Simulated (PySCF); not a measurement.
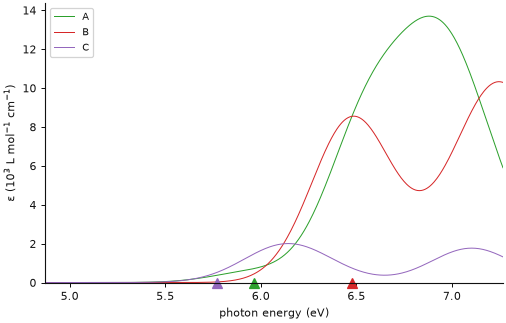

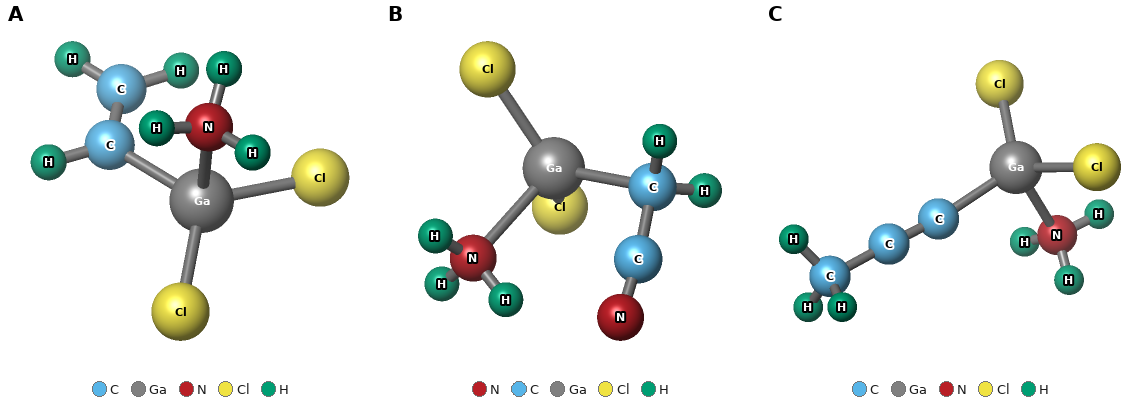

Related molecules: A is C₂H₆Cl₂GaN, SMILES C=[CH][Ga-]([NH3+])([Cl])[Cl], singlet; B is C₂H₅Cl₂GaN₂, SMILES N#C[CH2][Ga-]([NH3+])([Cl])[Cl], singlet; C is C₃H₆Cl₂GaN, SMILES CC#[C][Ga-]([NH3+])([Cl])[Cl], singlet. Vertical TDDFT absorption, PBE0/def2-SVPD, PySCF, at a GFN2-xTB geometry (no frequency check); Gaussians of 1/e half-width 0.30 eV, triangles mark S1, and the range ends where the computed states of one molecule run out.

How does the lowest singlet move?

Answer. A: 5.97 eV (f = 0.010, mixed, the largest part being HOMO → LUMO (48 %)); B: 6.48 eV (f = 0.157, mainly HOMO → LUMO (97 %)); C: 5.77 eV (f = 0.000, mainly HOMO → LUMO+1 (58 %)). From A to B it shifts 0.51 eV to the blue, but one of these states is bright and the other nearly dark, so it isn't one band that moves. From A to C it shifts 0.19 eV to the red; the leading orbital pair differs.

And the brightest state of each within the range drawn?

Answer. A: S4 at 6.92 eV, f = 0.17; B: S1 at 6.48 eV, f = 0.16; C: S2 at 6.09 eV, f = 0.02.

Limits of at least one run: core orbitals are frozen in the response; one conformer of a flexible molecule; the tight-binding geometry is rougher than a DFT one and adds to the error.

Timing: 3 timed runs behind this (TDDFT PBE0/def2-SVPD; inputs of 12 to 13 atoms) took 61 to 91 s of wall time each, on one thread of Arm Neoverse N1. The hosts were shared with other jobs.
